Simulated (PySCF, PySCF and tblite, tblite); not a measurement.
# C₅H₆ClN: a path driven as rotation about a bond, and NMR exchange, part 2 of 2

PySCF and tblite. Atoms count from 0. Earlier steps stand in the parts before.

## (10) Barriers, rates and exchange

The job: settings as JSON, then the geometry in Å.

```
{"job": {"smiles": "C=C/C(C=N)=C/Cl", "charge": 0, "mult": 1, "motion": "rotation", "what": "imine", "atoms": [3, 4], "drives": [{"terms": [["t", [2, 3, 4, 11], 0.5], ["t", [10, 3, 4, 11], 0.5]], "by": 180, "n": 12}], "study": "path", "level": {"kind": "nmr", "xc": "PBE0", "basis": "pcSseg-1"}, "fields": [90, 200, 300], "first": 5, "seed": 46, "refine": {"xc": "B3LYP", "basis": "def2-SVP"}, "kind": "path"}, "charge": 0, "multiplicity": 1}
C      0.764537     1.203999     1.333782
C     -0.253733     0.405043     1.036150
C     -0.473870    -0.217673    -0.267654
C      0.661767    -0.454073    -1.178615
N      1.859375    -0.695676    -0.885689
C     -1.718308    -0.590011    -0.605612
Cl    -2.134192    -1.338886    -2.087310
H      1.520649     1.469532     0.613928
H      0.863603     1.639774     2.313099
H     -1.013674     0.201685     1.779775
H      0.418069    -0.452506    -2.237960
H      2.062751    -0.723555     0.113457
H     -2.561363    -0.447167     0.054921
```

The log of the run:

```text
stationary points (kcal/mol above the start)
  n  kind          group   xTB      DFT    lowest mode
  0  minimum      C1       0.00     0.00      62.7
  1  saddle       C1      22.46    27.11   -1120.7
  2  minimum      Cs       0.49    -2.00      28.8

GFN2-xTB energies: T/K, barrier G, reaction G (kcal/mol), k forward, k back (1/s)
 150.00    20.38     0.23   6.33e-18   2.73e-17
 200.00    20.36     0.21   2.37e-10   7.99e-10
 250.00    20.33     0.20   8.78e-06   2.61e-05
 298.15    20.30     0.19    0.00817     0.0225
 350.00    20.27     0.19       1.62       4.25
 400.00    20.23     0.19       73.8        189
 500.00    20.16     0.22   1.61e+04   3.99e+04

PBE0/pcSseg-1 + D3(BJ) energies: T/K, barrier G, reaction G (kcal/mol), k forward, k back (1/s)
 150.00    25.03    -2.26   1.06e-24   1.07e-27
 200.00    25.01    -2.28   1.96e-15   1.25e-17
 250.00    24.98    -2.30   7.56e-10   1.49e-11
 298.15    24.95    -2.30   3.19e-06   1.31e-07
 350.00    24.92    -2.30    0.00202   0.000147
 400.00    24.88    -2.30      0.212     0.0236
 500.00    24.81    -2.28        149       30.1
```

Barriers by level (kcal/mol; entropies in cal/(mol K)). Zero-point and thermal terms come from xTB in every row. ΔG‡ leaves symmetry out; the rate counts one path; effective ΔG‡, where given, is the barrier that would give that rate by Eyring's equation alone:

```csv
level,ΔE‡,with zero-point,ΔH‡,ΔS‡,ΔG‡ (298 K),ΔE of reaction,k at 298 K (1/s),effective ΔG‡
GFN2-xTB,22.46,20.43,20.59,1.0,20.30,0.49,0.0082,20.30
PBE0/pcSseg-1 + D3(BJ),27.11,25.08,25.24,1.0,24.95,-2.00,3.2e-06,24.95
```

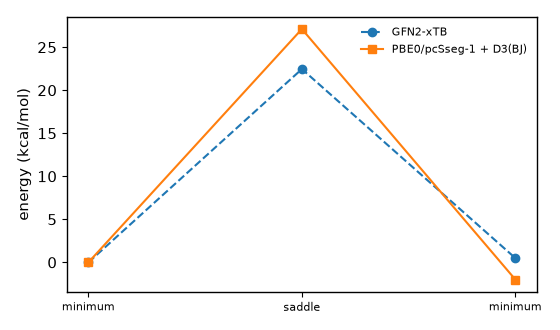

The xTB stationary points, at both levels.

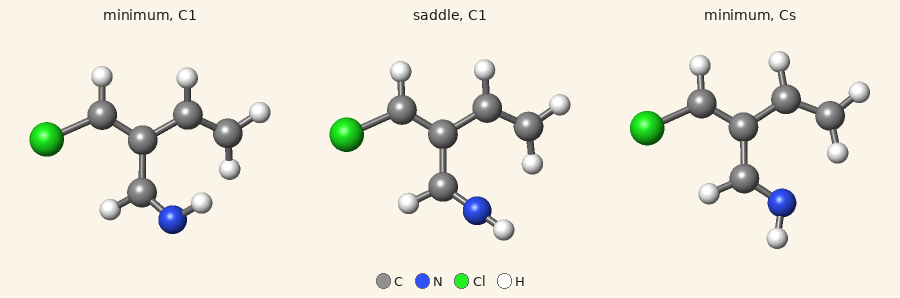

The stationary points in order.

Sites that the driver pairs across this motion, and where their lines would merge (no couplings; faster rotations, inversion at nitrogen or exchange between molecules can average them sooner):

```csv
nucleus,sites: shielding (ppm),proton frequency (MHz),spread (Hz),coalescence (K),lines at 298 K
1H,H7: 26.01; H7 (end): 23.39,300,784,550,–
13C,C5: 48.8; C5 (end): 38.9,300,749,549,–
13C,C0: 59.5; C0 (end): 53.8,300,431,537,–
13C,C3: 19.4; C3 (end): 16.3,300,229,523,–
13C,C2: 42.9; C2 (end): 45.9,300,222,522,–
1H,H10: 22.88; H10 (end): 22.34,300,163,516,–
13C,C1: 47.7; C1 (end): 49.9,300,161,516,–
1H,H11: 20.32; H11 (end): 19.98,300,102,507,–
```

Rows that set an atom against itself at the end compare its shielding in the two forms.

## (11) Shieldings, start: PBE0/pcSseg-1

The job: settings as JSON, then the geometry in Å.

```
{"job": {"kind": "nmr", "xc": "PBE0", "basis": "pcSseg-1", "grid": 0, "pop": false}, "charge": 0, "multiplicity": 1}
C      0.764537     1.203999     1.333782
C     -0.253733     0.405043     1.036150
C     -0.473870    -0.217673    -0.267654
C      0.661767    -0.454073    -1.178615
N      1.859375    -0.695676    -0.885689
C     -1.718308    -0.590011    -0.605612
Cl    -2.134192    -1.338886    -2.087310
H      1.520649     1.469532     0.613928
H      0.863603     1.639774     2.313099
H     -1.013674     0.201685     1.779775
H      0.418069    -0.452506    -2.237960
H      2.062751    -0.723555     0.113457
H     -2.561363    -0.447167     0.054921
```

The log of the run:

```text
final grid: 11840 points
cycle   1  E = -708.4348117735  dE =  1.010e+00  |g| = 4.480e-01  |ddm| = 3.462e+00
cycle   2  E = -708.3394485667  dE =  9.536e-02  |g| = 7.709e-01  |ddm| = 1.377e+00
cycle   3  E = -708.4837059460  dE = -1.443e-01  |g| = 1.110e-01  |ddm| = 9.595e-01
cycle   4  E = -708.4868129942  dE = -3.107e-03  |g| = 3.355e-02  |ddm| = 1.406e-01
cycle   5  E = -708.4870560160  dE = -2.430e-04  |g| = 1.543e-02  |ddm| = 5.152e-02
cycle   6  E = -708.4871145403  dE = -5.852e-05  |g| = 3.552e-03  |ddm| = 1.802e-02
cycle   7  E = -708.4871173246  dE = -2.784e-06  |g| = 1.211e-03  |ddm| = 3.904e-03
cycle   8  E = -708.4871176443  dE = -3.197e-07  |g| = 3.362e-04  |ddm| = 1.319e-03
cycle   9  E = -708.4871176633  dE = -1.906e-08  |g| = 1.575e-04  |ddm| = 4.119e-04
cycle  10  E = -708.4871176699  dE = -6.595e-09  |g| = 3.873e-05  |ddm| = 1.879e-04
cycle  11  E = -708.4871176702  dE = -2.663e-10  |g| = 2.018e-05  |ddm| = 7.158e-05
converged SCF energy = -708.4871176702

GIAO shielding tensors (ppm)
atom      isotropic    diamagn.    paramagn.     s11        s22        s33       span
  0 C       59.527     256.115    -196.589    -52.290     59.948    170.922    223.212
  1 C       47.700     253.597    -205.896    -68.663     59.948    151.816    220.479
  2 C       42.838     261.139    -218.301    -56.984     43.141    142.356    199.340
  3 C       19.509     247.144    -227.634    -93.404     24.316    127.616    221.020
  4 N     -105.778     325.724    -431.502   -447.914   -130.669    261.249    709.164
  5 C       48.895     250.776    -201.882    -36.560     60.659    122.584    159.144
  6 Cl     746.586    1146.126    -399.541    517.706    799.487    922.564    404.858
  7 H       25.984      32.558      -6.574     22.569     25.260     30.123      7.554
  8 H       25.948      29.354      -3.405     23.332     25.556     28.957      5.626
  9 H       25.335      31.924      -6.589     23.158     23.993     28.853      5.695
 10 H       22.843      28.746      -5.903     19.465     21.282     27.783      8.318
 11 H       20.258      35.483     -15.225      8.784     24.064     27.926     19.142
 12 H       25.237      30.510      -5.272     20.539     25.216     29.957      9.418
```

Run time: 11 s. Hardware: 1 thread of Intel Xeon Platinum 8488C, shared host; peak memory 0.8 GiB.

In short: HOMO -7.05 eV, LUMO -1.70 eV; dipole 2.91 D.

The input is unsound on purpose (integration grid far too coarse), so these values are not to be used.

## (12) Single-point energy, saddle of leg 1: PBE0/pcSseg-1

The job: settings as JSON, then the geometry in Å.

```
{"job": {"kind": "sp", "xc": "PBE0", "basis": "pcSseg-1", "grid": 0, "pop": false}, "charge": 0, "multiplicity": 1}
C      0.700937     1.097405     1.472753
C     -0.356501     0.402288     1.072568
C     -0.519669    -0.200472    -0.245799
C      0.651353    -0.436954    -1.129537
N      1.819129    -0.523523    -0.756695
C     -1.755079    -0.547806    -0.637610
Cl    -2.135631    -1.288646    -2.135591
H      1.542841     1.273409     0.827495
H      0.751386     1.516195     2.463399
H     -1.195813     0.269253     1.744755
H      0.374247    -0.547109    -2.194321
H      2.747691    -0.626641    -0.465030
H     -2.624893    -0.387398    -0.016387
```

The log of the run:

```text
final grid: 11840 points
cycle   1  E = -708.3844831677  dE =  1.095e+00  |g| = 4.899e-01  |ddm| = 3.495e+00
cycle   2  E = -708.2700124242  dE =  1.145e-01  |g| = 8.393e-01  |ddm| = 1.227e+00
cycle   3  E = -708.4393881905  dE = -1.694e-01  |g| = 1.261e-01  |ddm| = 9.858e-01
cycle   4  E = -708.4436161178  dE = -4.228e-03  |g| = 3.577e-02  |ddm| = 1.783e-01
cycle   5  E = -708.4438773281  dE = -2.612e-04  |g| = 1.831e-02  |ddm| = 5.695e-02
cycle   6  E = -708.4439606872  dE = -8.336e-05  |g| = 3.716e-03  |ddm| = 2.090e-02
cycle   7  E = -708.4439639980  dE = -3.311e-06  |g| = 1.369e-03  |ddm| = 5.675e-03
cycle   8  E = -708.4439644123  dE = -4.144e-07  |g| = 3.387e-04  |ddm| = 1.488e-03
cycle   9  E = -708.4439644320  dE = -1.973e-08  |g| = 1.669e-04  |ddm| = 4.274e-04
cycle  10  E = -708.4439644393  dE = -7.208e-09  |g| = 4.220e-05  |ddm| = 1.958e-04
cycle  11  E = -708.4439644396  dE = -3.822e-10  |g| = 1.666e-05  |ddm| = 6.513e-05
converged SCF energy = -708.4439644396
```

Run time: 4.3 s. Hardware: 1 thread of Intel Xeon Platinum 8488C, shared host; peak memory 0.49 GiB.

Key values: HOMO -6.06 eV, LUMO -1.49 eV; dipole 1.47 D.

The input is unsound on purpose (integration grid far too coarse), so these values are not to be used.

## (13) Shieldings, end: PBE0/pcSseg-1

The job: settings as JSON, then the geometry in Å.

```
{"job": {"kind": "nmr", "xc": "PBE0", "basis": "pcSseg-1", "grid": 0, "pop": false}, "charge": 0, "multiplicity": 1}
C      0.657717     0.861683     1.725159
C     -0.429205     0.431259     1.096750
C     -0.476295    -0.166711    -0.234227
C      0.713794    -0.371637    -1.059149
N      1.878828    -0.061558    -0.689382
C     -1.686705    -0.535662    -0.698440
Cl    -2.001060    -1.251536    -2.220070
H      1.628669     0.792678     1.270657
H      0.590311     1.292014     2.710374
H     -1.397019     0.512150     1.578301
H      0.491399    -0.823965    -2.034223
H      2.610241    -0.262097    -1.367647
H     -2.583017    -0.396969    -0.111657
```

The log of the run:

```text
final grid: 11840 points
cycle   1  E = -708.4281522397  dE =  1.028e+00  |g| = 4.835e-01  |ddm| = 3.548e+00
cycle   2  E = -708.2753513355  dE =  1.528e-01  |g| = 9.107e-01  |ddm| = 1.685e+00
cycle   3  E = -708.4875477288  dE = -2.122e-01  |g| = 1.085e-01  |ddm| = 1.188e+00
cycle   4  E = -708.4904511742  dE = -2.903e-03  |g| = 3.981e-02  |ddm| = 1.414e-01
cycle   5  E = -708.4908226232  dE = -3.714e-04  |g| = 1.459e-02  |ddm| = 5.888e-02
cycle   6  E = -708.4908755132  dE = -5.289e-05  |g| = 3.925e-03  |ddm| = 1.901e-02
cycle   7  E = -708.4908789064  dE = -3.393e-06  |g| = 1.453e-03  |ddm| = 4.296e-03
cycle   8  E = -708.4908793827  dE = -4.763e-07  |g| = 3.109e-04  |ddm| = 1.487e-03
cycle   9  E = -708.4908793979  dE = -1.518e-08  |g| = 1.632e-04  |ddm| = 3.945e-04
cycle  10  E = -708.4908794047  dE = -6.824e-09  |g| = 4.241e-05  |ddm| = 1.813e-04
cycle  11  E = -708.4908794050  dE = -3.140e-10  |g| = 2.078e-05  |ddm| = 6.248e-05
converged SCF energy = -708.4908794050

GIAO shielding tensors (ppm)
atom      isotropic    diamagn.    paramagn.     s11        s22        s33       span
  0 C       53.829     254.458    -200.629    -58.748     45.750    174.484    233.232
  1 C       49.841     252.015    -202.174    -61.303     68.121    142.705    204.008
  2 C       45.828     258.459    -212.631    -62.835     33.876    166.442    229.277
  3 C       16.471     246.836    -230.364    -97.222     19.866    126.770    223.992
  4 N     -105.179     321.440    -426.619   -491.996    -68.233    244.693    736.688
  5 C       38.939     250.431    -211.493    -48.362     52.185    112.993    161.355
  6 Cl     757.595    1146.321    -388.725    531.009    855.060    886.718    355.709
  7 H       23.370      31.244      -7.874     18.297     23.589     28.225      9.928
  8 H       25.832      28.658      -2.826     23.386     25.351     28.760      5.374
  9 H       25.301      31.639      -6.338     22.906     23.594     29.403      6.497
 10 H       22.290      29.327      -7.037     17.473     19.774     29.625     12.152
 11 H       19.902      29.121      -9.219     10.099     24.339     25.268     15.168
 12 H       24.918      30.308      -5.391     20.552     24.271     29.929      9.377
```

Run time: 10 s. Hardware: 1 thread of Intel Xeon Platinum 8488C, shared host; peak memory 0.8 GiB.

This run: HOMO -6.82 eV, LUMO -1.75 eV; dipole 0.64 D.

The input is unsound on purpose (integration grid far too coarse), so these values are not to be used.

## (14) Second level: PBE0/pcSseg-1 + D3(BJ)

The job: settings as JSON, then the geometry in Å.

```
{"job": {"smiles": "C=C/C(C=N)=C/Cl", "charge": 0, "mult": 1, "motion": "rotation", "what": "imine", "atoms": [3, 4], "drives": [{"terms": [["t", [2, 3, 4, 11], 0.5], ["t", [10, 3, 4, 11], 0.5]], "by": 180, "n": 12}], "study": "path", "level": {"kind": "nmr", "xc": "PBE0", "basis": "pcSseg-1", "bad": "integration grid far too coarse", "grid": 0}, "fields": [90, 200, 300], "first": 5, "seed": 46, "refine": {"xc": "B3LYP", "basis": "def2-SVP"}, "kind": "pathvar"}, "charge": 0, "multiplicity": 1}
C      0.764537     1.203999     1.333782
C     -0.253733     0.405043     1.036150
C     -0.473870    -0.217673    -0.267654
C      0.661767    -0.454073    -1.178615
N      1.859375    -0.695676    -0.885689
C     -1.718308    -0.590011    -0.605612
Cl    -2.134192    -1.338886    -2.087310
H      1.520649     1.469532     0.613928
H      0.863603     1.639774     2.313099
H     -1.013674     0.201685     1.779775
H      0.418069    -0.452506    -2.237960
H      2.062751    -0.723555     0.113457
H     -2.561363    -0.447167     0.054921
```

The log of the run:

```text
stationary points (kcal/mol above the start)
  n  kind          group   xTB      DFT    lowest mode
  0  minimum      C1       0.00     0.00      62.7
  1  saddle       C1      22.46    27.20   -1120.7
  2  minimum      Cs       0.49    -2.21      28.8

GFN2-xTB energies: T/K, barrier G, reaction G (kcal/mol), k forward, k back (1/s)
 150.00    20.38     0.23   6.33e-18   2.73e-17
 200.00    20.36     0.21   2.37e-10   7.99e-10
 250.00    20.33     0.20   8.78e-06   2.61e-05
 298.15    20.30     0.19    0.00817     0.0225
 350.00    20.27     0.19       1.62       4.25
 400.00    20.23     0.19       73.8        189
 500.00    20.16     0.22   1.61e+04   3.99e+04

PBE0/pcSseg-1 + D3(BJ) energies: T/K, barrier G, reaction G (kcal/mol), k forward, k back (1/s)
 150.00    25.12    -2.47   7.77e-25   3.93e-28
 200.00    25.10    -2.49   1.55e-15    5.9e-18
 250.00    25.07    -2.50   6.26e-10   8.14e-12
 298.15    25.04    -2.51   2.73e-06   7.91e-08
 350.00    25.01    -2.51    0.00177   9.59e-05
 400.00    24.97    -2.50      0.189     0.0162
 500.00    24.90    -2.48        136       22.3
```

This level is unsound on purpose: integration grid far too coarse. Its values are not to be used.

Barriers by level (kcal/mol; entropies in cal/(mol K)). Zero-point and thermal terms come from xTB in every row. ΔG‡ leaves symmetry out; the rate counts one path; effective ΔG‡, where given, is the barrier that would give that rate by Eyring's equation alone:

```csv
level,ΔE‡,with zero-point,ΔH‡,ΔS‡,ΔG‡ (298 K),ΔE of reaction,k at 298 K (1/s),effective ΔG‡
GFN2-xTB,22.46,20.43,20.59,1.0,20.30,0.49,0.0082,20.30
PBE0/pcSseg-1 + D3(BJ),27.21,25.18,25.33,1.0,25.04,-2.21,2.7e-06,25.04
```

## (15) Summary of results

What follows sums up all 2 parts.

```
                               quantity                               value
       barrier (PBE0/pcSseg-1 + D3(BJ))  ΔE‡ 27.1, ΔG‡(298 K) 24.9 kcal/mol
                     barrier (GFN2-xTB)                   ΔE‡ 22.5 kcal/mol
                          rate at 298 K                         3.2e-06 s⁻¹
                        end of the path        -2.0 kcal/mol from the start
stages that failed or stayed incomplete                                   2
```

In words: The saddle has a nearly straight angle, C3–N4–H11 (178°), which it lacks at the start: the motion passes through an in-plane inversion or a T-shaped form rather than a plain rotation or pyramidal inversion. DFT puts the top 27.1 kcal/mol above the start (xTB: 22.5); the rate from the DFT barrier is 3.2e-06 s⁻¹ at 298 K. An error of 1.4 kcal/mol changes that rate tenfold. The moving atom is hydrogen and the barrier is narrow, so tunnelling, which is left out, should speed the exchange; where the hydrogen sits on N or O, transfer between molecules can outrun this path altogether. The DFT refinement failed, so xTB geometries stand.
